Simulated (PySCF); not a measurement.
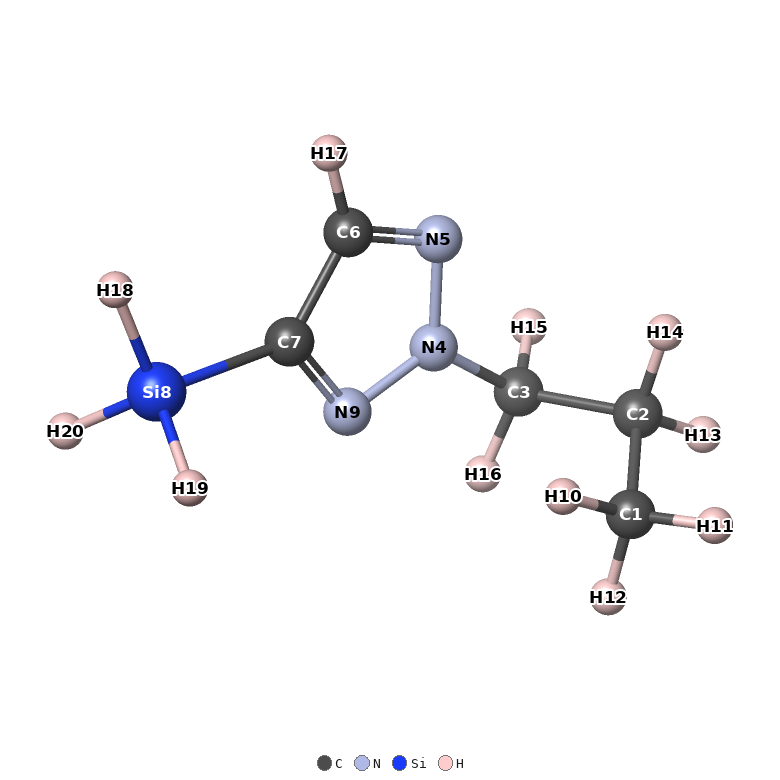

The computed structure is the end point of a GFN2-xTB optimisation. No frequency run is at hand to confirm it as a minimum. Electric field gradients from the ground-state density, PBE0/pcSseg-1 (PySCF 2.14.0), non-relativistic apart from any core potentials.

Give the largest field-gradient component, the quadrupole coupling constant and the asymmetry for 14N at N4 (Q = 20.44 mb), 14N at N5 (Q = 20.44 mb), 14N at N9 (Q = 20.44 mb), 2H at H10 (Q = 2.86 mb), 2H at H11 (Q = 2.86 mb), 2H at H12 (Q = 2.86 mb), 2H at H13 (Q = 2.86 mb).

| atom | V_zz (a.u.) | e²qQ/h (MHz) | η |
| --- | --- | --- | --- |
| N4 | −0.659 | −3.16 | 0.59 |
| N5 | −1.052 | −5.05 | 0.37 |
| N9 | −1.086 | −5.22 | 0.33 |
| H10 | 0.312 | 0.210 | 0.03 |
| H11 | 0.317 | 0.213 | 0.02 |
| H12 | 0.314 | 0.211 | 0.03 |
| H13 | 0.305 | 0.205 | 0.03 |

The geometry is semi-empirical. Around Si such bond lengths and angles can be off by a tenth of an ångström or more and by several degrees, and values that hang on the shape move with them.

Run time: the PBE0/pcSseg-1 NMR shielding run behind this (20 atoms in its input) took 48 s (wall time) on one thread of Arm Neoverse V1, with a peak memory of 1 GiB. The host was shared, so the time is rough.
